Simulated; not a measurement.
## Run report: O, geometry relaxation (part 1 of 3)

System: O (2 atoms in the cell).
Method: DFT, PBE, PAW with the program's default frozen-core files, scalar-relativistic, no spin polarisation.

The structure was built on a prototype by a generator; it need not be a known phase. Its volume is 0.41 times that of the source entry. It belongs to a series of runs on one base structure; here: hcp relaxed under pressure, PAW files. Figures and captions count atoms from 1; the log counts them from 0 in places.

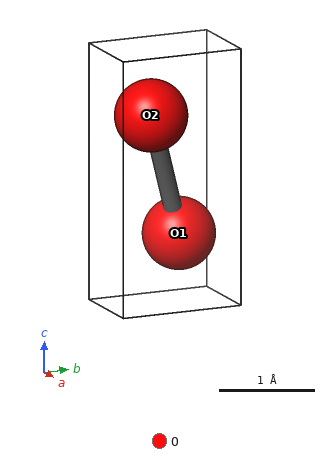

The input geometry (ball-and-stick view of the cell of the calculation, seen slightly off an axis; atoms are numbered from 1 in the order of the input).

### Input file
```yaml
crystal:
  lattice:
    - [1.6789713309, 0.0, 0.0]
    - [-0.8394856654, 1.4540318248, 0.0]
    - [0.0, 0.0, 2.7199335561]
  atoms:
    - { symbol: O, position: [0.3333333333, 0.6666666667, 0.25] }
    - { symbol: O, position: [0.6666666667, 0.3333333333, 0.75] }
kpoints:
  mp_grid: { grid: [23, 23, 13] }
scf:
  occupations: { method: fermi_dirac, width: 0.05 }
hamiltonian:
  xc: pbe
  pseudopotentials: { kind: paw }
output:
  forces: true
  stress: true
  eigenvalues: true
relax:
  f_tol: 0.005
  max_steps: 40
  cell: { p_target: 840.0, stress_tol: 0.42 }
```

Run on 1 thread of Intel Xeon (Sapphire Rapids), 64 GiB of memory available, shared host.

Launch command:
```bash
dft run input.yaml --threads 1 --pin off --max-ram 3584MiB --backend cpu --events-out ev --progress --plain --runs-dir out
```

### What the program printed
```
Engine: dft, x86_64-unknown-linux-gnu
Pseudopotentials: kind: paw
Pseudopotential: O, paw, valence charge 6, recommended cutoff 420 eV (normal), O.paw
Functional definition: PBE
  parameter kappa = 0.804
  parameter beta = 0.06672455060314922
  exchange = pbe_x(kappa = kappa, mu = beta*pi^2/3)
  correlation = pbe_c(beta = beta)
Crystal: 2 atoms, lattice volume = 6.640 Å³
Basis set: ecut = 420 eV, 135 PW (Γ), exchange–correlation on 24×24×40 points (8 copies of the dense FFT grid, shifted against one another)
Bands: 10, of which v1, the nominal top of the filled ones, is band 6 counted from 1 (5 counted from 0)
Symmetry: 24 space group operations
Space group: P63/mmc (ITA 194), of the structure as read, at distance tolerance 1.9e-5 Å
k-points: 392 of 6877
Non-local potential: O, projectors of the file, l = 0: 2, l = 1: 2, l = 2: 1
PAW form: soft (Blöchl's): semilocal exchange-correlation on the pseudo side does not see the compensation charge
PAW one-centre angular grid: O, 110 points (default); XC on 64 Gauss nodes
Initial density: superposition of atomic densities (neutral atoms: chi_scale 0, normalization atom), corrected by the library's trained network
Initial wavefunctions: pseudopotential atomic-orbital guess
Functional: x = pbe(κ = 0.804, μ = 0.2195149727645171), c = pbe(β = 0.06672455060314922)
SCF iter   1: F=—  HF=-1113.037580 eV  |F-HF|=—  |Δ(HF+E_count)|=         —  Δρ=5.41e-2  dr2=7.37e-2  ethr=1.77e-3  ⟨swp⟩=4.6  Hψ=21132  notcnv=0
preconditioner: auto → none  [metal: Δε(μ)=0.016 eV  Ē_g=28.494 eV  σ=0.050 eV  W_gap=0.08  n_scr=2 (ndim 8)  ℏωp=49.9 eV  f_vac=0.000  D(μ)=0.88/eV (n_scr^D=22)  sad-step TF]
SCF iter   2: F=—  HF=-1113.028899 eV  |F-HF|=—  |Δ(HF+E_count)|=   8.68e-3  Δρ=2.94e-2  dr2=2.21e-2  ethr=6.14e-4  ⟨swp⟩=2.0  Hψ=8466  notcnv=0  defer=110
SCF iter   3: F=—  HF=-1113.025933 eV  |F-HF|=—  |Δ(HF+E_count)|=   2.97e-3  Δρ=1.97e-3  dr2=6.00e-5  ethr=1.84e-4  ⟨swp⟩=2.9  Hψ=7540  notcnv=0  defer=114
SCF iter   4: F=—  HF=-1113.026010 eV  |F-HF|=—  |Δ(HF+E_count)|=   7.76e-5  Δρ=8.46e-5  dr2=1.78e-7  ethr=5.00e-7  ⟨swp⟩=2.5  Hψ=5923  notcnv=0  defer=114
iter 5 did not close the SCF: its close was put off for the readings that it lacked (scf_convergence_deferred on its scf_iter line)
SCF iter   5: F=-1113.026010 eV  HF=-1113.026010 eV  |F-HF|=6.04e-10  |Δ(HF+E_count)|=   1.05e-7  Δρ=5.11e-6  dr2=3.08e-10  ethr=1.48e-9  ⟨swp⟩=2.6  Hψ=6184  notcnv=0  defer=114
SCF iter   6: F=-1113.026010 eV  HF=-1113.026010 eV  |F-HF|=1.82e-12  |Δ(HF+E_count)|=  5.88e-10  Δρ=6.09e-7  dr2=6.58e-12  ethr=2.57e-12  ⟨swp⟩=2.4  Hψ=15124  notcnv=0
SCF 1 converged in 6 iterations: F = -1113.026010 eV  dr2 = 6.58e-12
  greatest PAW one-centre occupation: 0.947 electrons in one spin orbital (limit 2), on the O atom at site 1 (counted from 0), in its partial waves of l = 0
relax step   1: F+E_penalty+E_count = -1113.02601027 eV  Δ(F+E_penalty+E_count) = +0.000e0 eV  max|allowed force component| = 2.220e-16 eV/Å  Δτ_max = 0.0000 Å  P = +846.340 GPa  Ω = 6.640 Å³  (6 SCF iters, dr2 threshold 1.00e-7 eV, accepted)
Crystal: 2 atoms, lattice volume = 6.656 Å³
Initial density: handed on by an earlier stage of this run
Initial wavefunctions: those handed on with the density
iter 1 solved again at ethr=2.22e-5 eV; its pass at ethr=3.10e-3 eV (dr2=2.66e-3 eV) is discarded
SCF iter   1: F=—  HF=-1113.208235 eV  |F-HF|=—  |Δ(HF+E_count)|=         —  Δρ=1.56e-2  dr2=2.63e-3  ethr=2.22e-5  ⟨swp⟩=1.0  Hψ=28798  notcnv=0
preconditioner: auto → none  [metal: Δε(μ)=0.016 eV  Ē_g=28.392 eV  σ=0.050 eV  W_gap=0.08  n_scr=2 (ndim 8)  ℏωp=49.9 eV  f_vac=0.000  D(μ)=0.73/eV (n_scr^D=8)]
SCF iter   2: F=—  HF=-1113.207617 eV  |F-HF|=—  |Δ(HF+E_count)|=   6.17e-4  Δρ=6.56e-3  dr2=4.17e-4  ethr=2.20e-5  ⟨swp⟩=1.0  Hψ=3920  notcnv=0
SCF iter   3: F=—  HF=-1113.207543 eV  |F-HF|=—  |Δ(HF+E_count)|=   7.43e-5  Δρ=3.57e-4  dr2=1.32e-6  ethr=3.48e-6  ⟨swp⟩=1.2  Hψ=4356  notcnv=0
SCF iter   4: F=—  HF=-1113.207554 eV  |F-HF|=—  |Δ(HF+E_count)|=   1.08e-5  Δρ=3.00e-5  dr2=1.27e-8  ethr=1.10e-8  ⟨swp⟩=2.3  Hψ=5844  notcnv=0
iter 5 did not close the SCF: its close was put off for the readings that it lacked (scf_convergence_deferred on its scf_iter line)
SCF iter   5: F=-1113.207554 eV  HF=-1113.207554 eV  |F-HF|=1.11e-11  |Δ(HF+E_count)|=   2.16e-9  Δρ=2.38e-6  dr2=8.94e-11  ethr=1.06e-10  ⟨swp⟩=2.5  Hψ=6350  notcnv=0
SCF iter   6: F=-1113.207554 eV  HF=-1113.207554 eV  |F-HF|=2.27e-13  |Δ(HF+E_count)|=  4.55e-12  Δρ=1.20e-7  dr2=2.50e-13  ethr=1.00e-12  ⟨swp⟩=1.0  Hψ=11772  notcnv=0
SCF 2 converged in 6 iterations: F = -1113.207554 eV  dr2 = 2.50e-13
  greatest PAW one-centre occupation: 0.946 electrons in one spin orbital (limit 2), on the O atom at site 1 (counted from 0), in its partial waves of l = 0
relax step   2: F+E_penalty+E_count = -1113.20755394 eV  Δ(F+E_penalty+E_count) = -1.815e-1 eV  max|allowed force component| = 8.327e-17 eV/Å  Δτ_max = 0.0000 Å  P = +835.279 GPa  Ω = 6.656 Å³  energy of the carried Pulay correction = -5.706e-4 eV  (6 SCF iters, dr2 threshold 2.00e-7 eV, accepted)
Crystal: 2 atoms, lattice volume = 6.662 Å³
Basis set: ecut = 420 eV, 123 PW (Γ), exchange–correlation on 24×24×40 points (8 copies of the dense FFT grid, shifted against one another)
iter 1 solved again at ethr=7.16e-5 eV; its pass at ethr=3.10e-3 eV (dr2=8.59e-3 eV) is discarded
SCF iter   1: F=—  HF=-1113.565360 eV  |F-HF|=—  |Δ(HF+E_count)|=         —  Δρ=2.97e-2  dr2=8.51e-3  ethr=7.16e-5  ⟨swp⟩=1.0  Hψ=30800  notcnv=0
preconditioner: auto → none  [metal: Δε(μ)=0.017 eV  Ē_g=28.256 eV  σ=0.050 eV  W_gap=0.09  n_scr=2 (ndim 8)  ℏωp=49.8 eV  f_vac=0.000  D(μ)=0.63/eV (n_scr^D=2)]
SCF iter   2: F=—  HF=-1113.564329 eV  |F-HF|=—  |Δ(HF+E_count)|=   1.03e-3  Δρ=1.32e-2  dr2=1.58e-3  ethr=7.09e-5  ⟨swp⟩=1.0  Hψ=3920  notcnv=0
SCF iter   3: F=—  HF=-1113.564306 eV  |F-HF|=—  |Δ(HF+E_count)|=   2.23e-5  Δρ=6.42e-4  dr2=5.11e-6  ethr=1.32e-5  ⟨swp⟩=1.1  Hψ=3998  notcnv=0
SCF iter   4: F=—  HF=-1113.564357 eV  |F-HF|=—  |Δ(HF+E_count)|=   5.11e-5  Δρ=2.12e-5  dr2=8.50e-9  ethr=4.26e-8  ⟨swp⟩=2.3  Hψ=6129  notcnv=0
iter 5 did not close the SCF: its close was put off for the readings that it lacked (scf_convergence_deferred on its scf_iter line)
SCF iter   5: F=-1113.564357 eV  HF=-1113.564357 eV  |F-HF|=2.96e-12  |Δ(HF+E_count)|=   3.24e-9  Δρ=1.62e-6  dr2=4.66e-11  ethr=7.08e-11  ⟨swp⟩=2.4  Hψ=6306  notcnv=0
SCF iter   6: F=-1113.564357 eV  HF=-1113.564357 eV  |F-HF|=3.18e-12  |Δ(HF+E_count)|=  1.75e-11  Δρ=3.87e-7  dr2=1.58e-12  ethr=1.00e-12  ⟨swp⟩=1.0  Hψ=12471  notcnv=0
SCF 3 converged in 6 iterations: F = -1113.564357 eV  dr2 = 1.58e-12
  greatest PAW one-centre occupation: 0.943 electrons in one spin orbital (limit 2), on the O atom at site 1 (counted from 0), in its partial waves of l = 0
relax step   3: F+E_penalty+E_count = -1113.56435735 eV  Δ(F+E_penalty+E_count) = -3.568e-1 eV  max|allowed force component| = 1.203e-16 eV/Å  Δτ_max = 0.0000 Å  P = +821.874 GPa  Ω = 6.662 Å³  energy of the carried Pulay correction = -1.636e-3 eV  (6 SCF iters, dr2 threshold 2.00e-7 eV, accepted)
Crystal: 2 atoms, lattice volume = 6.622 Å³
iter 1 solved again at ethr=1.18e-5 eV; its pass at ethr=3.10e-3 eV (dr2=1.42e-3 eV) is discarded
SCF iter   1: F=—  HF=-1113.491602 eV  |F-HF|=—  |Δ(HF+E_count)|=         —  Δρ=1.12e-2  dr2=1.45e-3  ethr=1.18e-5  ⟨swp⟩=1.2  Hψ=30153  notcnv=0
preconditioner: auto → none  [metal: Δε(μ)=0.027 eV  Ē_g=28.337 eV  σ=0.050 eV  W_gap=0.13  n_scr=2 (ndim 8)  ℏωp=50.0 eV  f_vac=0.000  D(μ)=0.76/eV (n_scr^D=8)]
SCF iter   2: F=—  HF=-1113.491404 eV  |F-HF|=—  |Δ(HF+E_count)|=   1.98e-4  Δρ=4.97e-3  dr2=2.46e-4  ethr=1.18e-5  ⟨swp⟩=1.2  Hψ=4128  notcnv=0
SCF iter   3: F=—  HF=-1113.491409 eV  |F-HF|=—  |Δ(HF+E_count)|=   4.64e-6  Δρ=4.30e-4  dr2=1.99e-6  ethr=2.05e-6  ⟨swp⟩=1.5  Hψ=4824  notcnv=0
SCF iter   4: F=—  HF=-1113.491455 eV  |F-HF|=—  |Δ(HF+E_count)|=   4.63e-5  Δρ=3.88e-5  dr2=2.17e-8  ethr=1.66e-8  ⟨swp⟩=1.9  Hψ=4882  notcnv=0
iter 5 did not close the SCF: its close was put off for the readings that it lacked (scf_convergence_deferred on its scf_iter line)
SCF iter   5: F=-1113.491455 eV  HF=-1113.491455 eV  |F-HF|=7.05e-11  |Δ(HF+E_count)|=   6.85e-9  Δρ=2.92e-6  dr2=1.57e-10  ethr=1.81e-10  ⟨swp⟩=1.8  Hψ=4818  notcnv=0
SCF iter   6: F=-1113.491455 eV  HF=-1113.491455 eV  |F-HF|=1.14e-12  |Δ(HF+E_count)|=  3.55e-11  Δρ=3.52e-7  dr2=2.37e-12  ethr=1.31e-12  ⟨swp⟩=1.0  Hψ=11833  notcnv=0
SCF 4 converged in 6 iterations: F = -1113.491455 eV  dr2 = 2.37e-12
  greatest PAW one-centre occupation: 0.942 electrons in one spin orbital (limit 2), on the O atom at site 1 (counted from 0), in its partial waves of l = 0
relax step   4: F+E_penalty+E_count = -1113.49145510 eV  Δ(F+E_penalty+E_count) = +7.290e-2 eV  max|allowed force component| = 2.591e-16 eV/Å  Δτ_max = 0.0000 Å  P = +833.654 GPa  Ω = 6.622 Å³  energy of the carried Pulay correction = -1.349e-3 eV  (6 SCF iters, dr2 threshold 2.00e-7 eV, accepted)
Crystal: 2 atoms, lattice volume = 6.539 Å³
Basis set: ecut = 420 eV, 109 PW (Γ), exchange–correlation on 24×24×40 points (8 copies of the dense FFT grid, shifted against one another)
iter 1 solved again at ethr=4.98e-5 eV; its pass at ethr=3.10e-3 eV (dr2=5.98e-3 eV) is discarded
SCF iter   1: F=—  HF=-1113.330861 eV  |F-HF|=—  |Δ(HF+E_count)|=         —  Δρ=1.97e-2  dr2=6.12e-3  ethr=4.98e-5  ⟨swp⟩=1.0  Hψ=30746  notcnv=0
preconditioner: auto → none  [metal: Δε(μ)=0.009 eV  Ē_g=28.580 eV  σ=0.050 eV  W_gap=0.05  n_scr=2 (ndim 8)  ℏωp=50.3 eV  f_vac=0.000  D(μ)=0.46/eV (n_scr^D=2)]
SCF iter   2: F=—  HF=-1113.329903 eV  |F-HF|=—  |Δ(HF+E_count)|=   9.59e-4  Δρ=8.67e-3  dr2=9.69e-4  ethr=4.98e-5  ⟨swp⟩=3.0  Hψ=7035  notcnv=0
SCF iter   3: F=—  HF=-1113.330000 eV  |F-HF|=—  |Δ(HF+E_count)|=   9.68e-5  Δρ=1.13e-3  dr2=1.30e-5  ethr=8.08e-6  ⟨swp⟩=2.0  Hψ=6260  notcnv=0
SCF iter   4: F=—  HF=-1113.330024 eV  |F-HF|=—  |Δ(HF+E_count)|=   2.47e-5  Δρ=1.08e-5  dr2=2.18e-9  ethr=1.08e-7  ⟨swp⟩=1.3  Hψ=4146  notcnv=0
iter 5 did not close the SCF: its close was put off for the readings that it lacked (scf_convergence_deferred on its scf_iter line)
SCF iter   5: F=-1113.330024 eV  HF=-1113.330024 eV  |F-HF|=7.37e-11  |Δ(HF+E_count)|=   1.20e-9  Δρ=3.61e-6  dr2=1.74e-10  ethr=1.82e-11  ⟨swp⟩=3.0  Hψ=7471  notcnv=0
SCF iter   6: F=-1113.330024 eV  HF=-1113.330024 eV  |F-HF|=1.14e-12  |Δ(HF+E_count)|=  7.96e-11  Δρ=5.88e-7  dr2=4.77e-12  ethr=1.45e-12  ⟨swp⟩=1.2  Hψ=12590  notcnv=0
SCF 5 converged in 6 iterations: F = -1113.330024 eV  dr2 = 4.77e-12
  greatest PAW one-centre occupation: 0.938 electrons in one spin orbital (limit 2), on the O atom at site 1 (counted from 0), in its partial waves of l = 0
relax step   5: F+E_penalty+E_count = -1113.33002424 eV  Δ(F+E_penalty+E_count) = +1.614e-1 eV  max|allowed force component| = 3.701e-16 eV/Å  Δτ_max = 0.0000 Å  P = +861.316 GPa  Ω = 6.539 Å³  energy of the carried Pulay correction = -8.530e-4 eV  (6 SCF iters, dr2 threshold 2.00e-7 eV, accepted)
Crystal: 2 atoms, lattice volume = 6.494 Å³
Basis set: ecut = 420 eV, 121 PW (Γ), exchange–correlation on 24×24×40 points (8 copies of the dense FFT grid, shifted against one another)
iter 1 solved again at ethr=5.56e-5 eV; its pass at ethr=3.10e-3 eV (dr2=6.67e-3 eV) is discarded
SCF iter   1: F=—  HF=-1113.117875 eV  |F-HF|=—  |Δ(HF+E_count)|=         —  Δρ=1.78e-2  dr2=6.89e-3  ethr=5.56e-5  ⟨swp⟩=1.0  Hψ=30855  notcnv=0
preconditioner: auto → none  [metal: Δε(μ)=0.030 eV  Ē_g=28.788 eV  σ=0.050 eV  W_gap=0.14  n_scr=2 (ndim 8)  ℏωp=50.5 eV  f_vac=0.000  D(μ)=0.53/eV (n_scr^D=2)]
SCF iter   2: F=—  HF=-1113.116224 eV  |F-HF|=—  |Δ(HF+E_count)|=   1.65e-3  Δρ=7.32e-3  dr2=9.83e-4  ethr=5.56e-5  ⟨swp⟩=3.0  Hψ=7341  notcnv=0
SCF iter   3: F=—  HF=-1113.116206 eV  |F-HF|=—  |Δ(HF+E_count)|=   1.85e-5  Δρ=1.14e-3  dr2=1.53e-5  ethr=8.19e-6  ⟨swp⟩=2.2  Hψ=6346  notcnv=0
SCF iter   4: F=—  HF=-1113.116188 eV  |F-HF|=—  |Δ(HF+E_count)|=   1.80e-5  Δρ=1.52e-5  dr2=2.21e-9  ethr=1.28e-7  ⟨swp⟩=1.5  Hψ=4289  notcnv=0
iter 5 did not close the SCF: its close was put off for the readings that it lacked (scf_convergence_deferred on its scf_iter line)
SCF iter   5: F=-1113.116188 eV  HF=-1113.116188 eV  |F-HF|=1.15e-10  |Δ(HF+E_count)|=   8.93e-9  Δρ=4.55e-6  dr2=2.26e-10  ethr=1.84e-11  ⟨swp⟩=3.0  Hψ=7622  notcnv=0
SCF iter   6: F=-1113.116188 eV  HF=-1113.116188 eV  |F-HF|=2.27e-13  |Δ(HF+E_count)|=  1.29e-10  Δρ=3.86e-7  dr2=1.60e-12  ethr=1.88e-12  ⟨swp⟩=1.4  Hψ=14307  notcnv=0
SCF 6 converged in 6 iterations: F = -1113.116188 eV  dr2 = 1.60e-12
  greatest PAW one-centre occupation: 0.935 electrons in one spin orbital (limit 2), on the O atom at site 1 (counted from 0), in its partial waves of l = 0
relax step   6: F+E_penalty+E_count = -1113.11618783 eV  Δ(F+E_penalty+E_count) = +2.138e-1 eV  max|allowed force component| = 4.441e-16 eV/Å  Δτ_max = 0.0000 Å  P = +883.981 GPa  Ω = 6.494 Å³  energy of the carried Pulay correction = -9.843e-4 eV  (6 SCF iters, dr2 threshold 2.00e-7 eV, accepted)
Crystal: 2 atoms, lattice volume = 6.605 Å³
iter 1 solved again at ethr=3.81e-5 eV; its pass at ethr=3.10e-3 eV (dr2=4.58e-3 eV) is discarded
SCF iter   1: F=—  HF=-1113.735952 eV  |F-HF|=—  |Δ(HF+E_count)|=         —  Δρ=1.30e-2  dr2=4.34e-3  ethr=3.81e-5  ⟨swp⟩=1.0  Hψ=30118  notcnv=0
preconditioner: auto → none  [metal: Δε(μ)=0.005 eV  Ē_g=28.465 eV  σ=0.050 eV  W_gap=0.02  n_scr=2 (ndim 8)  ℏωp=50.1 eV  f_vac=0.000  D(μ)=0.59/eV (n_scr^D=8)]
SCF iter   2: F=—  HF=-1113.734464 eV  |F-HF|=—  |Δ(HF+E_count)|=   1.49e-3  Δρ=4.63e-3  dr2=5.10e-4  ethr=3.61e-5  ⟨swp⟩=3.0  Hψ=7076  notcnv=0
SCF iter   3: F=—  HF=-1113.734363 eV  |F-HF|=—  |Δ(HF+E_count)|=   1.02e-4  Δρ=6.84e-4  dr2=5.87e-6  ethr=4.25e-6  ⟨swp⟩=2.4  Hψ=5999  notcnv=0
SCF iter   4: F=—  HF=-1113.734351 eV  |F-HF|=—  |Δ(HF+E_count)|=   1.14e-5  Δρ=2.32e-5  dr2=5.84e-9  ethr=4.89e-8  ⟨swp⟩=1.9  Hψ=4889  notcnv=0
iter 5 did not close the SCF: its close was put off for the readings that it lacked (scf_convergence_deferred on its scf_iter line)
SCF iter   5: F=-1113.734351 eV  HF=-1113.734351 eV  |F-HF|=3.07e-11  |Δ(HF+E_count)|=   1.48e-9  Δρ=2.83e-6  dr2=8.66e-11  ethr=4.87e-11  ⟨swp⟩=2.5  Hψ=6513  notcnv=0
SCF iter   6: F=-1113.734351 eV  HF=-1113.734351 eV  |F-HF|=4.55e-13  |Δ(HF+E_count)|=  3.59e-11  Δρ=2.49e-7  dr2=6.77e-13  ethr=1.00e-12  ⟨swp⟩=1.1  Hψ=11571  notcnv=0
SCF 7 converged in 6 iterations: F = -1113.734351 eV  dr2 = 6.77e-13
  greatest PAW one-centre occupation: 0.936 electrons in one spin orbital (limit 2), on the O atom at site 1 (counted from 0), in its partial waves of l = 0
relax step   7: F+E_penalty+E_count = -1113.73435129 eV  Δ(F+E_penalty+E_count) = -6.182e-1 eV  max|allowed force component| = 5.181e-16 eV/Å  Δτ_max = 0.0000 Å  P = +834.372 GPa  Ω = 6.605 Å³  energy of the carried Pulay correction = -2.498e-3 eV  (6 SCF iters, dr2 threshold 2.00e-7 eV, accepted)
Crystal: 2 atoms, lattice volume = 6.592 Å³
iter 1 solved again at ethr=2.73e-7 eV; its pass at ethr=3.10e-3 eV (dr2=3.28e-5 eV) is discarded
SCF iter   1: F=—  HF=-1113.664934 eV  |F-HF|=—  |Δ(HF+E_count)|=         —  Δρ=1.11e-3  dr2=3.22e-5  ethr=2.73e-7  ⟨swp⟩=2.6  Hψ=27030  notcnv=0
preconditioner: auto → none  [metal: Δε(μ)=0.016 eV  Ē_g=28.506 eV  σ=0.050 eV  W_gap=0.08  n_scr=2 (ndim 8)  ℏωp=50.1 eV  f_vac=0.000  D(μ)=0.58/eV (n_scr^D=2)]
SCF iter   2: F=—  HF=-1113.664906 eV  |F-HF|=—  |Δ(HF+E_count)|=   2.76e-5  Δρ=3.74e-4  dr2=3.52e-6  ethr=2.69e-7  ⟨swp⟩=2.1  Hψ=6270  notcnv=0
iter 3 did not close the SCF: its close was put off for the readings that it lacked (scf_convergence_deferred on its scf_iter line)
SCF iter   3: F=-1113.664905 eV  HF=-1113.664905 eV  |F-HF|=3.09e-8  |Δ(HF+E_count)|=   7.99e-7  Δρ=5.28e-5  dr2=3.46e-8  ethr=2.94e-8  ⟨swp⟩=2.5  Hψ=6116  notcnv=0
iter 4 did not close the SCF: its close was put off for the readings that it lacked (scf_convergence_deferred on its scf_iter line)
SCF iter   4: F=-1113.664905 eV  HF=-1113.664905 eV  |F-HF|=1.41e-11  |Δ(HF+E_count)|=   3.25e-8  Δρ=1.55e-6  dr2=3.29e-11  ethr=2.89e-10  ⟨swp⟩=2.3  Hψ=5604  notcnv=0
iter 5 did not close the SCF: its close was put off for the readings that it lacked (scf_convergence_deferred on its scf_iter line)
SCF iter   5: F=-1113.664905 eV  HF=-1113.664905 eV  |F-HF|=2.27e-13  |Δ(HF+E_count)|=  1.75e-11  Δρ=1.77e-7  dr2=4.04e-13  ethr=1.00e-12  ⟨swp⟩=2.0  Hψ=4978  notcnv=0
SCF iter   6: F=-1113.664905 eV  HF=-1113.664905 eV  |F-HF|=2.27e-13  |Δ(HF+E_count)|=  6.82e-13  Δρ=1.05e-8  dr2=1.15e-15  ethr=1.00e-12  ⟨swp⟩=1.0  Hψ=9411  notcnv=0
SCF 8 converged in 6 iterations: F = -1113.664905 eV  dr2 = 1.15e-15
relax step   8: F+E_penalty+E_count = -1113.66490536 eV  Δ(F+E_penalty+E_count) = +6.945e-2 eV  max|allowed force component| = 7.582e-16 eV/Å  Δτ_max = 0.0000 Å  P = +839.916 GPa  Ω = 6.592 Å³  energy of the carried Pulay correction = -2.292e-3 eV  (6 SCF iters, dr2 threshold 2.00e-7 eV, accepted)
Basis set: ecut = 420 eV, 109 PW (Γ), exchange–correlation on 30×30×32 points (8 copies of the dense FFT grid, shifted against one another)
Initial wavefunctions: pseudopotential atomic-orbital guess (no wavefunctions were taken with the density)
iter 1 solved again at ethr=1.64e-6 eV; its pass at ethr=3.10e-3 eV (dr2=1.97e-4 eV) is discarded
```

Timing: the run behind this (2 atoms in its input) took 22 s (wall time) on one thread of Intel Xeon Platinum 8488C (Sapphire Rapids). The machine was shared with other jobs. The program was a development build.
